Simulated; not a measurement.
# SnCl2 monolayer (1T): phonons and vibrational spectra

The cell of SnCl2 monolayer (1T) is at rest. What are its phonons? After the zone centre comes a 3×3×1 q mesh on a 9×9×1 k mesh.

Method: DFT LDA, scalar-relativistic, plane waves, PAW.

### 1. The structure

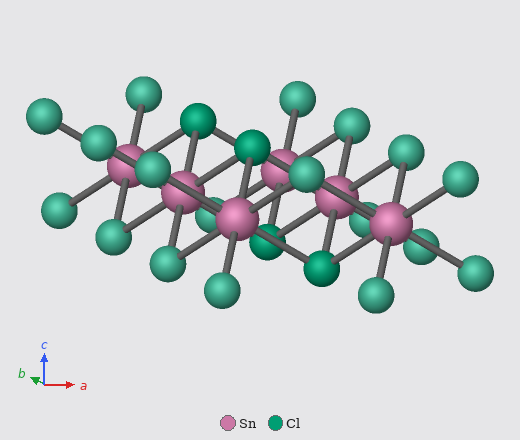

Start, viewed slightly off an axis; tin pink, chlorine teal. 1×2×1 cells are drawn. Some periodic images of atoms are drawn too.

The cell holds 3 atoms: 1 Sn and 2 Cl. Its edges and angles: a = 4.136 Å, b = 4.136 Å, c = 29.200 Å, α = 90.0°, β = 90.0°, γ = 120.0°. Vacuum lies along c.

### 2. Modes at Γ

The cell comes from relaxations at this level that are not shown. The zone centre comes first: it holds the modes that light can see, as far as symmetry allows. The response to a homogeneous field gives the Born charges and the dielectric tensor, and its change with displacement the Raman tensors.

File input.yaml:

```yaml
crystal:
  lattice:
    - [4.1358248817, 0.0, 0.0]
    - [-2.0679124409, 3.5817294132, 0.0]
    - [0.0, 0.0, 29.2]
  atoms:
    - { symbol: Sn, position: [0.0, 0.0, 0.3424657534] }
    - { symbol: Cl, position: [0.3333333333, 0.6666666667, 0.3934246581] }
    - { symbol: Cl, position: [0.6666666667, 0.3333333333, 0.2915068488] }
  periodic: [true, true, false]
kpoints:
  mp_grid: { grid: [9, 9, 1] }
hamiltonian:
  xc: lda
scf:
  occupations: { method: fixed }
output:
  eigenvalues: true
phonons:
  method: dfpt
  dielectric: true
  raman: true
```

Started as:

```sh
$ dft run input.yaml --threads 8 --pin off --max-ram 14336MiB --backend cpu --events-out ev --progress --plain --runs-dir out
```

Numbers of over 12 decimals in the logs are rounded to 6 here.

Log:

```text
Warning: phonons.dielectric: true without phonons.rigid_motions: the static dielectric tensor ε⁰ will be withheld (ε∞, Z* and the rows of modes are given); for a crystal or a slab, whose only rigid motions are the translations, set phonons.rigid_motions: translations
Warning: crystal.symmetry: narrowed to the stabiliser of the run's FFT grids — unitary ops 12 → 6. A phonons.method: dfpt run fills in the rows of the dynamical matrix that it does not solve by its symmetry operations, which is exact only for operations that map its FFT grids onto themselves: filled in by any other, the frequencies could depend on the order in which like atoms are typed, or, by more than the grids' own error, on where the crystal sits among the grids' points. Excluded: 6 operations. The run can therefore solve more perturbations, solve them on more k-points, or both, and cost more. [rest of the remark cut]
Engine: dft, x86_64-unknown-linux-gnu
Pseudopotentials: kind: paw
Pseudopotential: Sn, paw, valence charge 14, recommended cutoff 420 eV (normal), Sn.paw
Pseudopotential: Cl, paw, valence charge 7, recommended cutoff 420 eV (normal), Cl.paw
Functional definition: SPW92
  exchange = slater_x
  correlation = pw_c
Crystal: 3 atoms, lattice volume = 432.551 Å³
Basis set: ecut = 420 eV, 8305 PW (Γ), exchange–correlation on 60×60×400 points (8 copies of the dense FFT grid, shifted against one another)
Bands: 18, of which v1, the nominal top of the filled ones, is band 14 counted from 1 (13 counted from 0)
Symmetry: 12 space group operations
k-points: 25 of 81 (irreducible under 2 space group operations, time reversal used)
Non-local potential: Sn, projectors of the file, l = 0: 2, l = 1: 2, l = 2: 2, l = 3: 2
Non-local potential: Cl, projectors of the file, l = 0: 2, l = 1: 2, l = 2: 2
PAW form: soft (Blöchl's): semilocal exchange-correlation on the pseudo side does not see the compensation charge
PAW frozen core: Sn, regenerated for the run's functional, and the local potential with it (the file was generated under x = pbe(κ = 0.804, μ = 0.219515), c = pbe(β = 0.066725))
PAW frozen core: Cl, regenerated for the run's functional, and the local potential with it (the file was generated under x = pbe(κ = 0.804, μ = 0.219515), c = pbe(β = 0.066725))
PAW one-centre angular grid: Sn, 590 points (default); XC on 64 Gauss nodes
PAW one-centre angular grid: Cl, 110 points (default); XC on 64 Gauss nodes
Initial density: superposition of atomic densities (neutral atoms: chi_scale 0, normalization atom), corrected by the library's trained network
Initial wavefunctions: pseudopotential atomic-orbital guess
Functional: x = slater, c = lda
SCF iter   1: F=—  HF=-7970.285984 eV  |F-HF|=—  |Δ(HF+E_count)|=         —  Δρ=2.81e-3  dr2=4.45e-2  ethr=1.77e-3  ⟨swp⟩=6.1  Hψ=2520  notcnv=0  defer=40
preconditioner: auto → none  [insulator: Δε(μ)=2.010 eV  Ē_g=10.170 eV  n_scr=16 (ndim 8)  ℏωp=7.6 eV  f_vac=0.779  ε∞_Penn≈1.6]
SCF iter   2: F=—  HF=-7970.273503 eV  |F-HF|=—  |Δ(HF+E_count)|=   1.25e-2  Δρ=1.41e-3  dr2=8.63e-3  ethr=1.59e-4  ⟨swp⟩=3.9  Hψ=1104  notcnv=0  defer=49
SCF iter   3: F=—  HF=-7970.271120 eV  |F-HF|=—  |Δ(HF+E_count)|=   2.38e-3  Δρ=5.85e-4  dr2=1.02e-3  ethr=3.08e-5  ⟨swp⟩=3.7  Hψ=918  notcnv=0  defer=49
SCF iter   4: F=—  HF=-7970.270917 eV  |F-HF|=—  |Δ(HF+E_count)|=   2.03e-4  Δρ=1.85e-4  dr2=1.10e-4  ethr=3.63e-6  ⟨swp⟩=3.0  Hψ=881  notcnv=0  defer=48
SCF iter   5: F=—  HF=-7970.270906 eV  |F-HF|=—  |Δ(HF+E_count)|=   1.18e-5  Δρ=4.44e-5  dr2=3.89e-6  ethr=3.92e-7  ⟨swp⟩=2.8  Hψ=841  notcnv=0  defer=48
SCF iter   6: F=—  HF=-7970.270916 eV  |F-HF|=—  |Δ(HF+E_count)|=   1.08e-5  Δρ=7.65e-6  dr2=1.98e-7  ethr=1.39e-8  ⟨swp⟩=2.7  Hψ=945  notcnv=0  defer=46
SCF iter   7: F=—  HF=-7970.270892 eV  |F-HF|=—  |Δ(HF+E_count)|=   2.44e-5  Δρ=2.49e-6  dr2=2.50e-8  ethr=7.06e-10  ⟨swp⟩=2.4  Hψ=869  notcnv=0  defer=43
SCF iter   8: F=—  HF=-7970.270892 eV  |F-HF|=—  |Δ(HF+E_count)|=   7.14e-8  Δρ=2.65e-7  dr2=3.92e-10  ethr=8.91e-11  ⟨swp⟩=2.7  Hψ=909  notcnv=0  defer=41
SCF iter   9: F=-7970.270892 eV  HF=-7970.270892 eV  |F-HF|=4.09e-11  |Δ(HF+E_count)|=   1.13e-9  Δρ=3.29e-8  dr2=5.17e-12  ethr=1.00e-12  ⟨swp⟩=23.7  Hψ=4888  notcnv=0
SCF 1 converged in 9 iterations: F = -7970.270892 eV  dr2 = 5.17e-12
  greatest PAW one-centre occupation: 0.994 electrons in one spin orbital (limit 2), on the Sn atom at site 0 (counted from 0), in its partial waves of l = 2
NSCF: frozen V_eff on 2 k-points
DFPT response loops at Γ: preconditioner auto → none (the input reference at scf.mixing.eps_inf says where Resta's filter doesn't serve); β = 0.50; Broyden in place of MSR1
── the response to a field inside a basis, on 14×14×2 k-points: an SCF that follows is theirs, and a resumed run solves both again ──
Bands: 15, of which v1, the nominal top of the filled ones, is band 14 counted from 1 (13 counted from 0)
k-points: 105 of 392 (irreducible under 2 space group operations, time reversal used)
Initial density: handed on by an earlier stage of this run
Initial wavefunctions: pseudopotential atomic-orbital guess (no wavefunctions were taken with the density)
Eigensolver: Dense (105 Hₖ)
SCF iter   1: F=—  HF=-7970.267255 eV  |F-HF|=—  |Δ(HF+E_count)|=         —  Δρ=4.39e-5  dr2=1.65e-6  ethr=1.00e-1
preconditioner: auto → none  [insulator: Δε(μ)=2.140 eV  Ē_g=8.748 eV  n_scr=16 (ndim 8)  ℏωp=7.6 eV  f_vac=0.779  ε∞_Penn≈1.7]
SCF iter   2: F=—  HF=-7970.267256 eV  |F-HF|=—  |Δ(HF+E_count)|=   6.31e-7  Δρ=2.14e-5  dr2=4.10e-7  ethr=5.89e-9
SCF iter   3: F=—  HF=-7970.267256 eV  |F-HF|=—  |Δ(HF+E_count)|=   2.84e-7  Δρ=4.13e-6  dr2=1.70e-7  ethr=1.46e-9
SCF iter   4: F=—  HF=-7970.267256 eV  |F-HF|=—  |Δ(HF+E_count)|=   4.91e-8  Δρ=3.96e-7  dr2=5.06e-10  ethr=6.08e-10
SCF iter   5: F=-7970.267256 eV  HF=-7970.267256 eV  |F-HF|=1.73e-11  |Δ(HF+E_count)|=  2.18e-11  Δρ=1.14e-7  dr2=5.19e-11  ethr=1.81e-12
SCF 1 converged in 5 iterations: F = -7970.267256 eV  dr2 = 5.19e-11
DFPT response loops at Γ: mixed as the last ones told, above
DFPT response loops at Γ: mixed as the last ones told, above
SCF converged after 9 iterations
Free energy (F): -7970.270892 eV
Harris-Foulkes:  -7970.270892 eV  (|F-HF|=4.09e-11)
Internal energy: -7970.270892 eV  (E = F + TS)
E sigma→0 (E₀):  -7970.270892 eV
Fermi energy:    -6.711073 eV
--- Per-component energies (eV) ---
  E_band       = -490.688682
  E_kinetic    = 506.871518
  E_local      = -30042.790219  (includes V_loc(G=0)·N_el)
  E_nonlocal   = 31.634669
  E_hartree    = 14848.153368
  E_xc         = -591.186850
  E_vxc        = -341.329115  (∫ρ·V_xc dr)
  E_paw        = -5239.112813  (= ΣΔE_a)
  E_vpaw       = -341.382446  (= ΣTr[D̂ρ^β])
  E_aug_tail   = 0.000201  (compensation charges beyond the density's cutoff)
  E_ewald      = 12515.353352
  E_core_change = 0.805882  (= ΣΔE_core)
  E_smearing   = -0.000000  (= −TS)
  E_closure    = -0.000000  (closes the sum)
  Σ components = -7970.270892   (vs F -7970.270892, Δ=0.00e0)
--- Band table (eV; the first three rows and the last of 25) ---
  k-point 0: bands = [... 10 lower, -8.9254, -8.9254, -8.7814, -7.5433, -4.6120, -2.7187, -2.7187, -0.5107]
  k-point 1: bands = [... 10 lower, -9.0545, -8.8418, -8.7682, -7.3000, -4.2793, -2.9040, -2.5935, -0.2998]
  k-point 2: bands = [... 10 lower, -9.3357, -8.8097, -8.7584, -7.0273, -3.7965, -2.8148, -2.3136, -0.0204]
  k-point 24: bands = [... 10 lower, -9.5612, -9.0142, -8.6986, -6.8311, -2.8242, -2.7413, -1.9486, 0.4082]
--- Phonons (Γ-DFPT): 6 representative perturbations + reference, on 25 of 81 k-points (Σ response iterations 32) ---
  ASR residual: 5.550e-5 → 0.000e0 eV/Å²; symmetrization residual: 6.013e-5 eV/Å²
  The last average, over the group as it would stand without the narrowing to the FFT grids, took up to 1.202e-5 eV/Å² of the zone centre's force constants
  ASR residual per site (eV/Å²): 5.55e-5 2.69e-5 2.87e-5
  Γ frequencies (cm⁻¹): 0.00 0.00 0.00 70.86 70.86 152.99 152.99 176.92 211.89
  ε∞ (high-frequency dielectric tensor):
        1.799455     0.000000     0.000000
        0.000000     1.799455     0.000000
       -0.000000     0.000000     1.142368
  α∞ (the layer's polarisability for a field applied outside it; Å, Gaussian; ε∞ is over the cell's 29.200 Å):
        1.857663     0.000000     0.000000
        0.000000     1.857663     0.000000
       -0.000000     0.000000     0.330814
  ε⁰ (static dielectric tensor): not given — the deck does not say what the cell's rigid motions are, and on a molecule in a box or a wire the rigid rotations would enter the sum over the modes at Γ. For a crystal or a slab, whose only rigid motions are the translations, set phonons.rigid_motions: translations.
  Born effective charges Z* (e; rows j = field, columns β = displacement):
    site 0:
         4.20694    0.00000    0.00000
         0.00000    4.20694    0.00000
         0.00000    0.00000    0.48500
    site 1:
        -2.10347   -0.00000   -0.00000
        -0.00000   -2.10347   -0.00000
        -0.00000   -0.00000   -0.24250
    site 2:
        -2.10347   -0.00000   -0.00000
        -0.00000   -2.10347   -0.00000
        -0.00000   -0.00000   -0.24250
  Z* charge neutrality: 1.043e-3 e pre-enforcement
  solved inside a basis spanned on kpoints, on 14×14×2 k-points: ε∞ is read to err by 4.2e-3, Z* by 1.9e-2 e (field_mesh: kpoints solves on kpoints); Z* is corrected for what the basis lacks
  Raman tensors (in the event stream and the table raman_tensors.tsv): an entry may err by 1.9e-2 Å², one of the second-order susceptibility by 8.7e-20 pm/V (basis, points and sum rule); their sum over the sites missed zero by 5.921e-16 Å² ahead of its enforcement
  optical modes at Γ without the LO–TO term, one row a degenerate level:
      ω (cm⁻¹)  modes    IR ((D/Å)²/amu)  static Raman (Å⁴/amu)  depolarisation
         70.86      2            18.3972                 0.0000               —
        152.99      2             0.0000                18.9490           0.750
        176.92      1             0.0000                 2.0514           0.001
        211.89      1             0.1223                 0.0000               —
```

It took 2.3 min on 8 threads of Intel Xeon 6975P-C (Granite Rapids), shared host; peak memory 3.6 GiB.

This step gave:

| Item | Value |
| --- | --- |
| gap on the k-mesh | 2.099 eV |
| sum-rule residual before enforcement | 5.55e-5 eV/Å² |
| miss of the charge sum rule | 0.001043 e |
| estimated error of the dielectric tensor | 0.004195 |
| estimated error of the Born charges | 0.01917 e |
| point group | -3m |
| area per atom | 4.938 Å² |
| highest optical mode at the zone centre (no LO-TO term) | 211.9 cm⁻¹ |
| lowest optical zone-centre mode | 70.86 cm⁻¹ |
| largest Born charge (third of the trace) | 2.966 e |

Without the LO-TO term. Patterns of degenerate modes are one choice out of their space. The modes at Γ (shares of kinetic energy by element, %):

| mode | frequency (cm⁻¹) | symmetry | Sn % | Cl % |
| --- | --- | --- | --- | --- |
| 1 | 0.0 | acoustic | 63 | 37 |
| 2 | 0.0 | acoustic | 63 | 37 |
| 3 | 0.0 | acoustic | 63 | 37 |
| 4 | 70.9 | Eu | 37 | 63 |
| 5 | 70.9 | Eu | 37 | 63 |
| 6 | 153.0 | Eg | 0 | 100 |
| 7 | 153.0 | Eg | 0 | 100 |
| 8 | 176.9 | A1g | 0 | 100 |
| 9 | 211.9 | A2u | 37 | 63 |

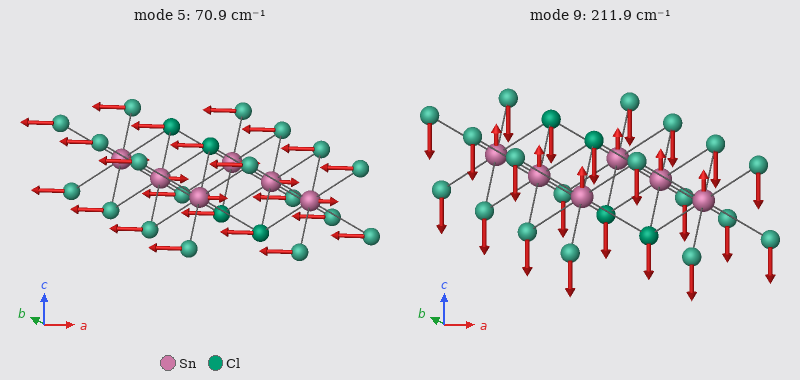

Displacement patterns of modes 5 and 9 at Γ; arrows are exaggerated. 1×2×1 cells are drawn. Some periodic images of atoms are drawn too.

High-frequency dielectric tensor, averaged over the cell of height 29.2 Å or as lengthened by the program, vacuum included. Tensor:

|  | x | y | z |
| --- | --- | --- | --- |
| x | 1.8 | 0 | 0 |
| y | 0 | 1.8 | 0 |
| z | 0 | 0 | 1.142 |

Born charge (rows field, columns displacement) (e), principal values of the symmetric part by kind of site:

| atom | atoms with these values | low | middle | high | mean |
| --- | --- | --- | --- | --- | --- |
| Sn1 | 1 | 0.48 | 4.21 | 4.21 | 2.97 |
| Cl2 | 2 | -2.10 | -2.10 | -0.24 | -1.48 |

In full for Cl2:

```
-2.10  0.00  0.00
 0.00 -2.10  0.00
 0.00  0.00 -0.24
```

Transverse modes. Lines of the infrared spectrum (strongest = 100):

| position (cm⁻¹) | label | relative intensity |
| --- | --- | --- |
| 71 | Eu | 100 |
| 153 | Eg | 0.0 |
| 177 | A1g | 0.0 |
| 212 | A2u | 0.7 |

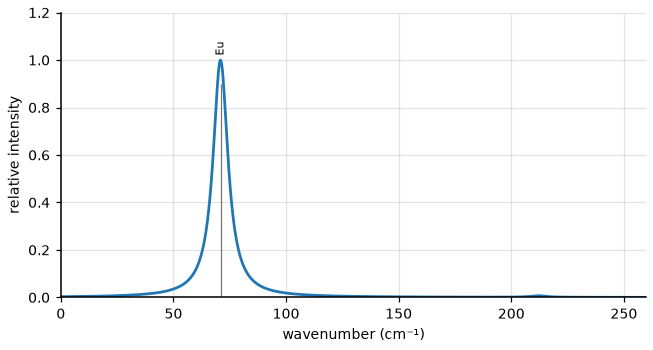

The infrared spectrum, broadened with Lorentzians of width 8 cm⁻¹; bars mark the lines.

Activity x (w_L - w)^4 (n + 1)/w, 532 nm, 300 K. Raman lines, with heights relative to the strongest:

| position (cm⁻¹) | label | relative intensity |
| --- | --- | --- |
| 71 | Eu | 0.0 |
| 153 | Eg | 100 |
| 177 | A1g | 8.5 |
| 212 | A2u | 0.0 |

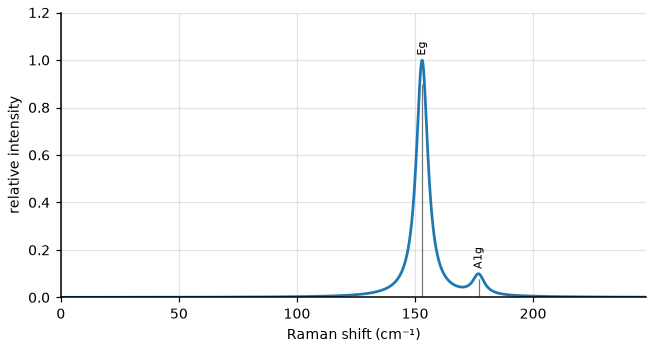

The Raman spectrum, broadened with Lorentzians of width 6 cm⁻¹; bars mark the lines.

Before it was imposed, the acoustic sum rule was missed by 5.5e-5 eV/Å² and the charge sum rule by 0.0010 e. Small misses are needed for a sound result but don't prove that mesh and cutoff are converged. The lowest optical mode is real, 70.9 cm⁻¹.

(Continued in part 2 of 2.)

[Logs are printed without paths, hosts, clocks, repeated set-up lines and the standing remarks that a program may print on its own settings, such as how far it seeks lower states.]

[Hosts, paths, dates, database ids (printed as entryN), source tags and the programs' standing remarks are cut or masked in the printed files.]
